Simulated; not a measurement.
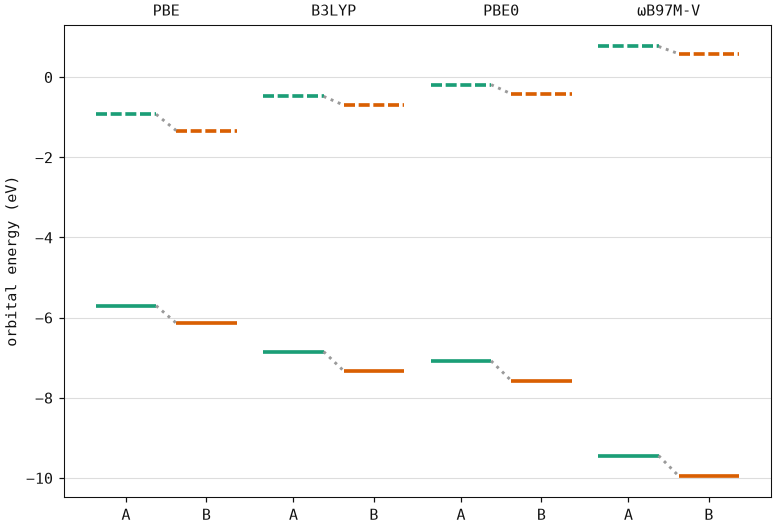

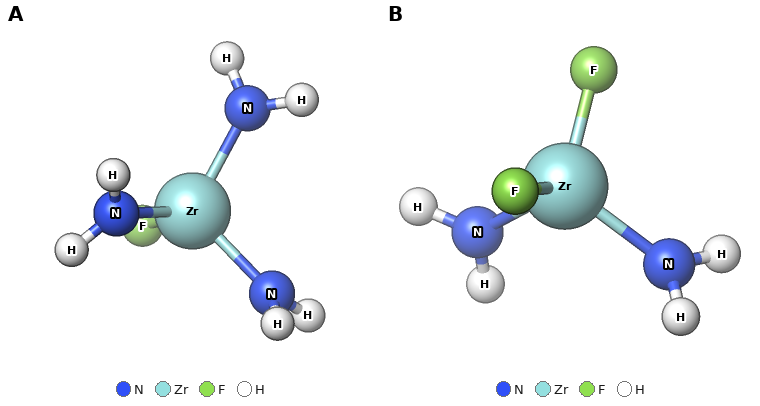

One change: A, ZrN₃H₆F (SMILES [NH2][Zr]([NH2])([NH2])[F]), becomes B, ZrN₂H₄F₂ (SMILES [NH2][Zr]([NH2])([F])[F]). NH₂ on Zr is replaced by F. HOMO (solid) and LUMO (dashed) computed in def2-TZVPP at PBE0-D4/def2-TZVP geometries, both minima by their frequencies, gas phase. Empty levels above zero depend strongly on the basis.

**What does the change do to HOMO and LUMO?**

PBE: the HOMO falls by 0.43 eV, the LUMO falls by 0.41 eV, and the separation goes from 4.78 to 4.80 eV. B3LYP: the HOMO falls by 0.48 eV, the LUMO falls by 0.22 eV, and the separation goes from 6.37 to 6.63 eV. PBE0: the HOMO falls by 0.49 eV, the LUMO falls by 0.23 eV, and the separation goes from 6.89 to 7.15 eV. ωB97M-V: the HOMO falls by 0.51 eV, the LUMO falls by 0.18 eV, and the separation goes from 10.21 to 10.53 eV.

**Do the functionals agree on the effect?**

They agree on the direction for both levels; the HOMO shift lies between −0.51 and −0.43 eV and the LUMO shift between −0.41 and −0.18 eV, while the separations themselves differ by up to 5.7 eV between functionals.

Known limits of this run: core potentials past krypton.
